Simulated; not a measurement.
**CsH (model cell, started as layered BN type): phonon inputs changed**

Wanted: the effect of changed and faulty phonon settings on CsH (model cell, started as layered BN type).

Program: an electronic-structure code. Level of theory: DFT LDA, scalar-relativistic, plane waves, PAW. Results are calculated unless marked as measured.

The structure was built from a prototype and need not be the compound's stable phase.

## (1) The structure

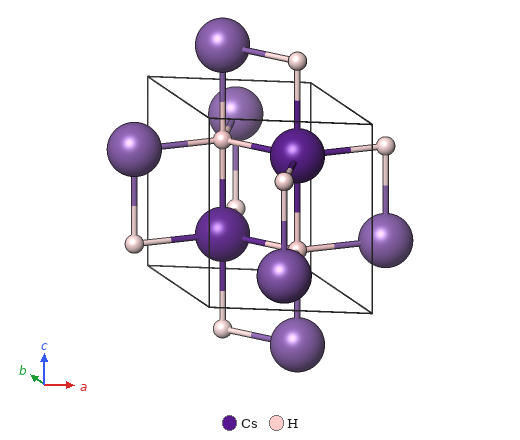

Start, viewed slightly off an axis; caesium purple, hydrogen pink. Some periodic images of atoms are drawn too.

As a file:

```cif
data_structure
_symmetry_space_group_name_H-M 'P 1'
_symmetry_Int_Tables_number 1
_cell_length_a 5.0961
_cell_length_b 5.0961
_cell_length_c 6.0794
_cell_angle_alpha 90.000
_cell_angle_beta 90.000
_cell_angle_gamma 120.000
_cell_volume 136.73
loop_
_atom_site_label
_atom_site_type_symbol
_atom_site_fract_x
_atom_site_fract_y
_atom_site_fract_z
_atom_site_occupancy
Cs1 Cs 0.33333 0.66667 0.25000 1
Cs2 Cs 0.66667 0.33333 0.75000 1
H3 H 0.66667 0.33333 0.25000 1
H4 H 0.33333 0.66667 0.75000 1
```

## (2) Linear response at the zone centre

The cell comes from relaxations at this level that are not shown. The zone centre comes first: it holds the modes that light can see, as far as symmetry allows. The response to a homogeneous field gives the Born charges and the dielectric tensor, and its change with displacement the Raman tensors.

The input, input.yaml:

```yaml
crystal:
  lattice:
    - [5.09614705, 0.0, 0.0]
    - [-2.548073525, 4.4133928068, 0.0]
    - [0.0, 0.0, 6.0794210478]
  atoms:
    - { symbol: Cs, position: [0.3333333333, 0.6666666667, 0.25] }
    - { symbol: Cs, position: [0.6666666667, 0.3333333333, 0.75] }
    - { symbol: H, position: [0.6666666667, 0.3333333333, 0.25] }
    - { symbol: H, position: [0.3333333333, 0.6666666667, 0.75] }
kpoints:
  mp_grid: { grid: [6, 6, 4] }
hamiltonian:
  xc: lda
scf:
  occupations: { method: fixed }
output:
  eigenvalues: true
phonons:
  method: dfpt
  dielectric: true
  rigid_motions: translations
  raman: true
```

Launch:

```bash
dft run input.yaml --threads 4 --pin off --max-ram 7168MiB --backend cpu --events-out ev --progress --plain --runs-dir out
```

Numbers of over 12 decimals in the logs are rounded to 6 here.

The program printed:

```text
Engine: dft, aarch64-unknown-linux-gnu
Pseudopotentials: kind: paw
Pseudopotential: Cs, paw, valence charge 9, recommended cutoff 420 eV (normal), Cs.paw
Pseudopotential: H, paw, valence charge 1, recommended cutoff 420 eV (normal), H.paw
Functional definition: SPW92
  exchange = slater_x
  correlation = pw_c
Crystal: 4 atoms, lattice volume = 136.734 Å³
Basis set: ecut = 420 eV, 2691 PW (Γ), exchange–correlation on 72×72×96 points (8 copies of the dense FFT grid, shifted against one another)
Bands: 14, of which v1, the nominal top of the filled ones, is band 10 counted from 1 (9 counted from 0)
Symmetry: 24 space group operations
k-points: 47 of 144 (irreducible under 2 space group operations, time reversal used)
Non-local potential: Cs, projectors of the file, l = 0: 3, l = 1: 2, l = 2: 2, l = 3: 2
Non-local potential: H, projectors of the file, l = 0: 2, l = 1: 1
PAW form: soft (Blöchl's): semilocal exchange-correlation on the pseudo side does not see the compensation charge
PAW frozen core: Cs, regenerated for the run's functional, and the local potential with it (the file was generated under x = pbe(κ = 0.804, μ = 0.219515), c = pbe(β = 0.066725))
PAW one-centre angular grid: Cs, 194 points (default); XC on 64 Gauss nodes
PAW one-centre angular grid: H, 110 points (default); XC on 64 Gauss nodes
Initial density: superposition of atomic densities (neutral atoms: chi_scale 0, normalization atom), corrected by the library's trained network
Initial wavefunctions: pseudopotential atomic-orbital guess
Functional: x = slater, c = lda
SCF iter   1: F=—  HF=-11041.671436 eV  |F-HF|=—  |Δ(HF+E_count)|=         —  Δρ=6.77e-3  dr2=6.05e-2  ethr=1.77e-3  ⟨swp⟩=4.6  Hψ=3228  notcnv=0  defer=88
preconditioner: auto → Resta (q_TF=auto, 1.980 Å⁻¹)  ε∞=2.6  [insulator: Δε(μ)=2.371 eV  Ē_g=9.948 eV  n_scr=20 (ndim 8)  ℏωp=12.7 eV  f_vac=0.127  ε∞_Penn≈2.6]
SCF iter   2: F=—  HF=-11041.652834 eV  |F-HF|=—  |Δ(HF+E_count)|=   1.86e-2  Δρ=2.37e-3  dr2=7.12e-3  ethr=3.02e-4  ⟨swp⟩=2.0  Hψ=1125  notcnv=0  defer=87
SCF iter   3: F=—  HF=-11041.651011 eV  |F-HF|=—  |Δ(HF+E_count)|=   1.82e-3  Δρ=3.38e-4  dr2=1.44e-4  ethr=3.56e-5  ⟨swp⟩=2.0  Hψ=850  notcnv=0  defer=91
SCF iter   4: F=—  HF=-11041.651066 eV  |F-HF|=—  |Δ(HF+E_count)|=   5.43e-5  Δρ=4.46e-5  dr2=4.00e-6  ethr=7.20e-7  ⟨swp⟩=2.6  Hψ=1026  notcnv=0  defer=76
SCF iter   5: F=—  HF=-11041.651068 eV  |F-HF|=—  |Δ(HF+E_count)|=   2.77e-6  Δρ=1.06e-5  dr2=1.34e-7  ethr=2.00e-8  ⟨swp⟩=2.8  Hψ=1142  notcnv=0  defer=41
SCF iter   6: F=—  HF=-11041.651068 eV  |F-HF|=—  |Δ(HF+E_count)|=   1.49e-7  Δρ=2.21e-6  dr2=5.07e-9  ethr=6.69e-10  ⟨swp⟩=2.1  Hψ=1043  notcnv=0  defer=9
SCF iter   7: F=—  HF=-11041.651068 eV  |F-HF|=—  |Δ(HF+E_count)|=   1.79e-9  Δρ=5.17e-7  dr2=5.07e-10  ethr=2.53e-11  ⟨swp⟩=2.1  Hψ=1061  notcnv=0  defer=9
SCF iter   8: F=-11041.651068 eV  HF=-11041.651068 eV  |F-HF|=1.46e-11  |Δ(HF+E_count)|=  2.60e-10  Δρ=5.79e-8  dr2=1.15e-11  ethr=1.00e-12  ⟨swp⟩=8.4  Hψ=4261  notcnv=0
SCF 1 converged in 8 iterations: F = -11041.651068 eV  dr2 = 1.15e-11
  greatest PAW one-centre occupation: 0.930 electrons in one spin orbital (limit 2), on the Cs atom at site 1 (counted from 0), in its partial waves of l = 0
DFPT response loops at Γ: preconditioner auto → Resta (q_TF=auto, 1.980 Å⁻¹)  ε∞=4.8 (no band partly filled); β = 1.00, the filter's whole step (`scf.mixing.beta` (0.50) is not read by the response loops at its default; to damp them type it under 1.00, their step now; it binds the ground state too); Broyden in place of MSR1
── the response to a field inside a basis, on 8×8×6 k-points: an SCF that follows is theirs, and a resumed run solves both again ──
Bands: 11, of which v1, the nominal top of the filled ones, is band 10 counted from 1 (9 counted from 0)
k-points: 60 of 384 (irreducible under 8 space group operations)
Initial density: handed on by an earlier stage of this run
Initial wavefunctions: pseudopotential atomic-orbital guess (no wavefunctions were taken with the density)
Eigensolver: Dense (60 Hₖ)
SCF iter   1: F=—  HF=-11041.650740 eV  |F-HF|=—  |Δ(HF+E_count)|=         —  Δρ=1.00e-4  dr2=2.95e-6  ethr=1.00e-1
preconditioner: auto → Resta (q_TF=auto, 1.980 Å⁻¹)  ε∞=3.0  [insulator: Δε(μ)=2.605 eV  Ē_g=8.920 eV  n_scr=20 (ndim 8)  ℏωp=12.7 eV  f_vac=0.125  ε∞_Penn≈3.0]
SCF iter   2: F=—  HF=-11041.650742 eV  |F-HF|=—  |Δ(HF+E_count)|=   1.22e-6  Δρ=5.25e-5  dr2=8.76e-7  ethr=1.47e-8
SCF iter   3: F=—  HF=-11041.650742 eV  |F-HF|=—  |Δ(HF+E_count)|=   4.78e-7  Δρ=1.54e-6  dr2=3.13e-9  ethr=4.38e-9
SCF iter   4: F=—  HF=-11041.650742 eV  |F-HF|=—  |Δ(HF+E_count)|=   1.00e-9  Δρ=4.39e-7  dr2=2.25e-10  ethr=1.57e-11
SCF iter   5: F=-11041.650742 eV  HF=-11041.650742 eV  |F-HF|=1.27e-11  |Δ(HF+E_count)|=  1.98e-10  Δρ=4.24e-8  dr2=4.11e-12  ethr=1.12e-12
SCF 1 converged in 5 iterations: F = -11041.650742 eV  dr2 = 4.11e-12
DFPT response loops at Γ: mixed as the last ones told, above
DFPT response loops at Γ: mixed as the last ones told, above
SCF converged after 8 iterations
Free energy (F): -11041.651068 eV
Harris-Foulkes:  -11041.651068 eV  (|F-HF|=1.46e-11)
Internal energy: -11041.651068 eV  (E = F + TS)
E sigma→0 (E₀):  -11041.651068 eV
Fermi energy:    2.707460 eV
--- Per-component energies (eV) ---
  E_band       = -129.674914
  E_kinetic    = 311.390199
  E_local      = -598.143667  (includes V_loc(G=0)·N_el)
  E_nonlocal   = 67.754175
  E_hartree    = 206.592022
  E_xc         = -363.413738
  E_vxc        = -276.458013  (∫ρ·V_xc dr)
  E_paw        = -9806.635154  (= ΣΔE_a)
  E_vpaw       = -47.399500  (= ΣTr[D̂ρ^β])
  E_aug_tail   = -0.002103  (compensation charges beyond the density's cutoff)
  E_ewald      = -859.733915
  E_core_change = 0.541113  (= ΣΔE_core)
  E_smearing   = -0.000000  (= −TS)
  E_closure    = 0.000000  (closes the sum)
  Σ components = -11041.651068   (vs F -11041.651068, Δ=0.00e0)
--- Band table (eV; the first three rows and the last of 47) ---
  k-point 0: bands = [... 6 lower, -5.0671, -4.8401, 1.0343, 1.5587, 6.6392, 6.9080, 6.9080, 7.8223]
  k-point 1: bands = [... 6 lower, -5.1135, -5.0390, 1.4106, 1.7711, 6.6178, 6.6178, 6.7363, 7.2651]
  k-point 2: bands = [... 6 lower, -5.2245, -5.2245, 1.9272, 1.9272, 6.6729, 6.6729, 6.6729, 6.6729]
  k-point 46: bands = [... 6 lower, -5.1456, -4.9748, 2.2548, 2.3294, 5.4056, 5.8850, 7.0078, 7.3003]
--- Phonons (Γ-DFPT): 4 representative perturbations + reference, on 47 of 144 k-points (Σ response iterations 12) ---
  k mesh reduced under 2 symmetry operations, with k and −k counted as one. Each operation leaves every solved perturbation unchanged. A smaller set is not considered because the run solves the response to a homogeneous field
  ASR residual: 1.634e-5 → 0.000e0 eV/Å²; symmetrization residual: 1.977e-6 eV/Å²
  ASR residual per site (eV/Å²): 1.63e-5 1.63e-5 1.40e-5 1.40e-5
  Γ frequencies (cm⁻¹): 0.00 0.00 0.00 30.88 30.88 58.51 465.27 519.21 550.82 550.82 555.91 555.91
  ε∞ (high-frequency dielectric tensor):
        2.986952     0.000000     0.000000
        0.000000     2.986952     0.000000
        0.000000     0.000000     3.077866
  ε⁰ (static dielectric tensor: ions relaxed, cell fixed):
        5.127786     0.000000    -0.000000
        0.000000     5.127786    -0.000000
       -0.000000    -0.000000     7.255608
  ε⁰ − ε∞ (ionic part):
        2.140834     0.000000    -0.000000
        0.000000     2.140834    -0.000000
       -0.000000    -0.000000     4.177742
  softest optical mode at Γ: 30.88 cm⁻¹; the repairs (sum rule, projections) moved no ω² at Γ by more than (3.19 cm⁻¹)²
  Born effective charges Z* (e; rows j = field, columns β = displacement):
    site 0:
         0.95896   -0.00000    0.00000
         0.00000    0.95896    0.00000
         0.00000    0.00000    1.12119
    site 1:
         0.95896    0.00000    0.00000
         0.00000    0.95896    0.00000
         0.00000    0.00000    1.12119
    site 2:
        -0.95896   -0.00000    0.00000
         0.00000   -0.95896    0.00000
         0.00000    0.00000   -1.12119
    site 3:
        -0.95896    0.00000    0.00000
         0.00000   -0.95896    0.00000
         0.00000    0.00000   -1.12119
  Z* charge neutrality: 1.435e-3 e pre-enforcement
  solved inside a basis spanned on kpoints, on 8×8×6 k-points: ε∞ is read to err by 7.3e-3, Z* by 1.0e-2 e (field_mesh: kpoints solves on kpoints); Z* is corrected for what the basis lacks
  Raman tensors (in the event stream and the table raman_tensors.tsv): an entry may err by 1.6e-3 Å², one of the second-order susceptibility by 2.1e-20 pm/V (basis, points and sum rule); their sum over the sites missed zero by 2.665e-15 Å² ahead of its enforcement
  optical modes at Γ without the LO–TO term, one row a degenerate level:
      ω (cm⁻¹)  modes    IR ((D/Å)²/amu)  static Raman (Å⁴/amu)  depolarisation
         30.88      2             0.0000                 0.7927           0.750
         58.51      1             0.0000                 0.0000               —
        465.27      1            57.9795                 0.0000               —
        519.21      1             0.0000                 0.0000               —
        550.82      2             0.0000               943.5988           0.750
        555.91      2            84.8281                 0.0000               —
  optical modes at Γ + LO–TO along q̂ = [1.0000, 0.0000, 0.0000]:
      ω (cm⁻¹)  modes    IR ((D/Å)²/amu)  static Raman (Å⁴/amu)  depolarisation
         30.88      2             0.0000                 0.7927           0.750
         58.51      1             0.0000                 0.0000               —
        465.27      1            57.9795                 0.0000               —
        519.21      1             0.0000                 0.0000               —
        550.82      2             0.0000               943.5988           0.750
        555.91      1            42.4140                 0.0000               —
        728.38      1            42.4140                 0.0000               —
  optical modes at Γ + LO–TO along q̂ = [0.0000, 1.0000, 0.0000]:
      ω (cm⁻¹)  modes    IR ((D/Å)²/amu)  static Raman (Å⁴/amu)  depolarisation
         30.88      2             0.0000                 0.7927           0.750
         58.51      1             0.0000                 0.0000               —
        465.27      1            57.9795                 0.0000               —
        519.21      1             0.0000                 0.0000               —
        550.82      2             0.0000               943.5988           0.750
        555.91      1            42.4140                 0.0000               —
        728.38      1            42.4140                 0.0000               —
  optical modes at Γ + LO–TO along q̂ = [0.0000, 0.0000, 1.0000]:
      ω (cm⁻¹)  modes    IR ((D/Å)²/amu)  static Raman (Å⁴/amu)  depolarisation
         30.88      2             0.0000                 0.7927           0.750
         58.51      1             0.0000                 0.0000               —
        519.21      1             0.0000                 0.0000               —
        550.82      2             0.0000               943.5988           0.750
        555.91      2            84.8281                 0.0000               —
        714.36      1            57.9795                 0.0000               —
```

The job ended after 1.8 min (4 threads of Arm Neoverse V2, shared host; peak memory 1.3 GiB).

Reading the cycles: dr2 is the Hartree energy of the density residual (eV), the measure of convergence; HF is the Harris–Foulkes estimate of the energy, which meets the free energy F at convergence.

This step gave:

```yaml
gap_on_the_k_mesh: 2.557 eV
volume_per_atom: 34.18 Å³
sum_rule_residual_before_enforcement: 1.63e-5 eV/Å²
miss_of_the_charge_sum_rule: 0.001435 e
estimated_error_of_the_dielectric_tensor: 0.007308
estimated_error_of_the_born_charges: 0.01027 e
point_group: 6/mmm
highest_optical_mode_at_the_zone_centre_no_lo_to_term: 555.9 cm⁻¹
lowest_optical_zone_centre_mode: 30.88 cm⁻¹
mean_high_frequency_dielectric_constant: 3.017
largest_born_charge_third_of_the_trace: 1.013 e
mean_static_dielectric_constant: 5.837
top_of_the_zone_centre_spectrum_with_the_field: 728.4 cm⁻¹
```

Without the LO-TO term. Patterns of degenerate modes are one choice out of their space. Modes at Γ, with each element's share of the kinetic energy:

| mode | frequency (cm⁻¹) | symmetry | Cs % | H % |
| --- | --- | --- | --- | --- |
| 1 | 0.0 | acoustic | 99 | 1 |
| 2 | 0.0 | acoustic | 99 | 1 |
| 3 | 0.0 | acoustic | 99 | 1 |
| 4 | 30.9 | E2g | 99 | 1 |
| 5 | 30.9 | E2g | 99 | 1 |
| 6 | 58.5 | B1g | 100 | 0 |
| 7 | 465.3 | A2u | 1 | 99 |
| 8 | 519.2 | B1g | 0 | 100 |
| 9 | 550.8 | E2g | 1 | 99 |
| 10 | 550.8 | E2g | 1 | 99 |
| 11 | 555.9 | E1u | 1 | 99 |
| 12 | 555.9 | E1u | 1 | 99 |

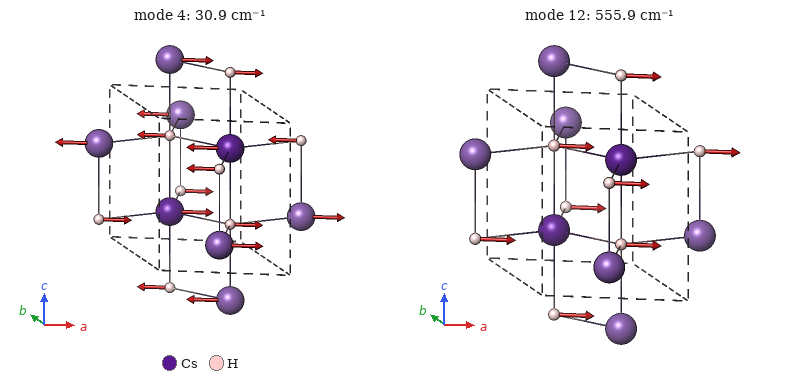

Displacement patterns of modes 4 and 12 at Γ; arrows are exaggerated. Some periodic images of atoms are drawn too.

Before it was imposed, the acoustic sum rule was missed by 1.6e-5 eV/Å² and the charge sum rule by 0.0014 e. Small misses are needed for a sound result but don't prove that mesh and cutoff are converged. The lowest optical mode is real, 30.9 cm⁻¹.

## (3) Response at finite wavevector

The mesh has a single point along some directions, so zone-edge points there are not solved. Linear response on a 2×2×1 q mesh gives force constants as far as a supercell of that size would, and the tensors from the zone-centre run are typed in so that the long-range dipole term is interpolated apart.

input.yaml, the sections that differ from step 2:

```yaml
phonons:
  method: dfpt
  qmesh: [2, 2, 1]
  temperatures: { t_max: 1000, t_step: 50 }
  qpath:
    path:
      - [[0.0, 0.0, 0.0], [0.5, 0.0, 0.0], [0.33333333, 0.33333333, 0.0], [0.0, 0.0, 0.0], [0.0, 0.0, 0.5], [0.5, 0.0, 0.5], [0.33333333, 0.33333333, 0.5], [0.0, 0.0, 0.5]]
      - [[0.5, 0.0, 0.5], [0.5, 0.0, 0.0]]
      - [[0.33333333, 0.33333333, 0.5], [0.33333333, 0.33333333, 0.0]]
    npoints: 10
  non_analytic_term:
    high_frequency_dielectric_tensor: [[2.987, 0.0, 0.0], [0.0, 2.987, 0.0], [0.0, 0.0, 3.0779]]
    born_effective_charges:
      - { species: Cs, tensor: [[0.959, 0.0, 0.0], [0.0, 0.959, 0.0], [0.0, 0.0, 1.1212]] }
      - { species: Cs, tensor: [[0.959, 0.0, 0.0], [0.0, 0.959, 0.0], [0.0, 0.0, 1.1212]] }
      - { species: H, tensor: [[-0.959, 0.0, 0.0], [0.0, -0.959, 0.0], [0.0, 0.0, -1.1212]] }
      - { species: H, tensor: [[-0.959, 0.0, 0.0], [0.0, -0.959, 0.0], [0.0, 0.0, -1.1212]] }
    source: "zone-centre run at this cell"
# crystal, kpoints, hamiltonian, scf, output: as in step 2
```

The program printed:

```text
Warning: phonons: the dynamical matrix that this run interpolates holds no multipole term above the dipole-dipole one, and a site of this crystal is no centre of inversion, so its interpolated transverse optical and acoustic branches and sound speeds can stay off near Gamma, and the density of states and the thermodynamics with them. What a run solves at a wave vector of phonons.qpoints, Gamma apart, where the deck admits one, is free of this, and under fd what a larger phonons.supercell samples
[...]
Crystal: 4 atoms, lattice volume = 136.734 Å³
Basis set: ecut = 420 eV, 2691 PW (Γ), exchange–correlation on 72×72×96 points (8 copies of the dense FFT grid, shifted against one another)
Bands: 14, of which v1, the nominal top of the filled ones, is band 10 counted from 1 (9 counted from 0)
Symmetry: 24 space group operations
k-points: 21 of 144
[...]
SCF iter   1: F=—  HF=-11041.671455 eV  |F-HF|=—  |Δ(HF+E_count)|=         —  Δρ=6.77e-3  dr2=6.06e-2  ethr=1.77e-3  ⟨swp⟩=4.4  Hψ=1442  notcnv=0  defer=37
[...]
SCF iter   9: F=-11041.651068 eV  HF=-11041.651068 eV  |F-HF|=7.28e-12  |Δ(HF+E_count)|=  1.46e-11  Δρ=1.49e-8  dr2=3.44e-13  ethr=1.00e-12  ⟨swp⟩=7.3  Hψ=1768  notcnv=0
SCF 1 converged in 9 iterations: F = -11041.651068 eV  dr2 = 3.44e-13
[...]
NSCF: frozen V_eff on 21 k-points
[...]
DFPT response loops at q = (0, 0, 0) (fractional): preconditioner auto → Resta (q_TF=auto, 1.980 Å⁻¹)  ε∞=4.8 (no band partly filled); β = 1.00, the filter's whole step (`scf.mixing.beta` (0.50) is not read by the response loops at its default; to damp them type it under 1.00, their step now; it binds the ground state too); Broyden in place of MSR1
[...]
SCF converged after 9 iterations
Free energy (F): -11041.651068 eV
[...]
Internal energy: -11041.651068 eV  (E = F + TS)
E sigma→0 (E₀):  -11041.651068 eV
Fermi energy:    2.707463 eV
[...]
--- Band table (eV; the first three rows and the last of 21) ---
  k-point 0: bands = [... 6 lower, -5.0671, -4.8401, 1.0343, 1.5587, 6.6392, 6.9080, 6.9080, 7.8223]
  k-point 1: bands = [... 6 lower, -5.1135, -5.0390, 1.4106, 1.7711, 6.6178, 6.6178, 6.7363, 7.2651]
  k-point 2: bands = [... 6 lower, -5.2245, -5.2245, 1.9272, 1.9272, 6.6729, 6.6729, 6.6729, 6.6729]
  k-point 20: bands = [... 6 lower, -4.9179, -4.9179, 2.7075, 2.7075, 5.9619, 5.9619, 6.0937, 6.0937]
--- Phonons (Γ-DFPT): 4 representative perturbations + reference (Σ response iterations 12) ---
  ASR residual: 4.460e-6 → 0.000e0 eV/Å²; symmetrization residual: 8.931e-7 eV/Å²
  ASR residual per site (eV/Å²): 4.46e-6 4.46e-6 3.19e-6 3.19e-6
[...]
--- Phonons (arbitrary-q DFPT): 2 irreducible q on the 2×2×1 mesh ---
  q = [0.0000, 0.0000, 0.0000] (star 1, of the zone-centre solve; hermiticity 1.29e-6, symmetrization 1.45e-13): -0.00 -0.00 0.00 30.88 30.88 58.51 465.27 519.21 550.82 550.82 555.91 555.91
  q = [0.0000, -0.5000, 0.0000] (star 3, 6 solved perturbations on 39 of 144 k-point pairs; hermiticity 8.21e-7, symmetrization 6.52e-7): 13.35 34.13 43.17 45.79 54.32 66.16 489.42 499.18 504.19 521.48 647.58 652.18
  sum rule: each row above includes the acoustic sum rule's correction from the zone centre's row sums; it moved no ω² by more than (0.93 cm⁻¹)²
  mesh force constants: q→R imaginary residual 1.29e-17; ASR residual 4.460e-6 → 0.000e0 eV/Å²; symmetrization residual 1.776e-15 eV/Å²
  interpolated dispersion: 94 rows × 12 modes
  density of states and harmonic sums: on the 14×14×10 q-mesh, interpolated from the force constants of a 2×2×1 supercell (with the dipole–dipole term of supplied tensors)
  largest difference from the sums on the solved wave vectors: F 1.55e-1 eV, S 2.21e-4 and C_V 6.35e-5 eV/K
  zero-point energy: 0.223375 eV/cell   skipped modes (ω ≤ 0): 3   left out of the sums: 1.28e-4 of the cell's modes: C_V's classical limit lies that fraction below 3 k_B per atom; for a crystal, a wire or a layer, F and S can be off by more, and a phonons.interpolated_qmesh denser along its periods is the remedy for the sampling
```

Wall time 17 s (4 threads); peak memory 0.58 GiB.

Numbers from this step:

- sum-rule residual before enforcement: 4.46e-6 eV/Å²
- lowest mode on the q mesh (acoustic modes at Γ apart): 13.35 cm⁻¹
- highest frequency at a solved wavevector (no LO-TO term at Γ): 652.2 cm⁻¹

Frequencies (cm⁻¹) solved at each irreducible wavevector; negative means imaginary. Frequencies by wavevector, by row:

| q in reciprocal lattice units | star | mode 1 | mode 2 | mode 3 | mode 4 | mode 10 | mode 11 | mode 12 |
| --- | --- | --- | --- | --- | --- | --- | --- | --- |
| 0 0 0 | 1 | 0 | 0 | 0 | 30.9 | 550.8 | 555.9 | 555.9 |
| 0 -0.5 0 | 3 | 13.3 | 34.1 | 43.2 | 45.8 | 521.5 | 647.6 | 652.2 |

Symmetry leaves 2 wavevectors to solve. The lowest mode among them, the acoustic zeros apart, lies at q = (0, -0.5, 0) and is real, 13.3 cm⁻¹.

(Part 1 of 2 ends here.)

[Logs are printed without paths, hosts, clocks, repeated set-up lines and the standing remarks that a program may print on its own settings, such as how far it seeks lower states.]

[Hosts, paths, dates, database ids (printed as entryN), source tags and the programs' standing remarks are cut or masked in the printed files.]
